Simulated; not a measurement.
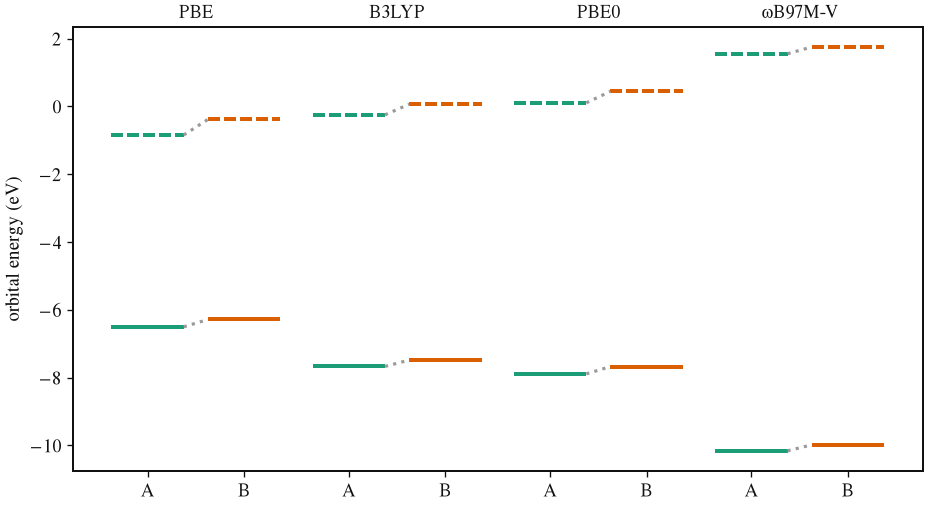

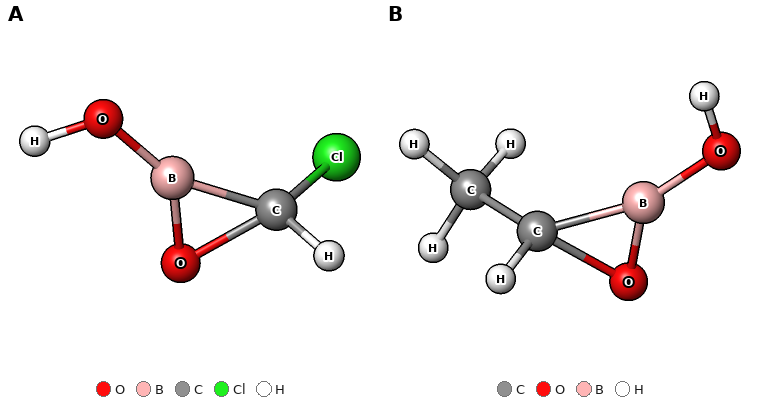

One change: A, CH₂BClO₂ (SMILES OB1O[C@H]1Cl), becomes B, C₂H₅BO₂ (SMILES C[C@H]1OB1O). Cl on C is replaced by CH₃. HOMO (solid) and LUMO (dashed) computed in def2-TZVPP at PBE0-D4/def2-TZVP geometries, both minima by their frequencies, gas phase. Empty levels above zero depend strongly on the basis.

### What does the change do to HOMO and LUMO?

PBE: the HOMO rises by 0.22 eV, the LUMO rises by 0.46 eV, and the separation goes from 5.66 to 5.90 eV. B3LYP: the HOMO rises by 0.19 eV, the LUMO rises by 0.31 eV, and the separation goes from 7.42 to 7.55 eV. PBE0: the HOMO rises by 0.22 eV, the LUMO rises by 0.34 eV, and the separation goes from 8.00 to 8.12 eV. ωB97M-V: the HOMO rises by 0.18 eV, the LUMO rises by 0.20 eV, and the separation goes from 11.71 to 11.74 eV.

### Do the functionals agree on the effect?

They agree on the direction for both levels; the HOMO shift lies between 0.18 and 0.22 eV and the LUMO shift between 0.20 and 0.46 eV, while the separations themselves differ by up to 6.1 eV between functionals.
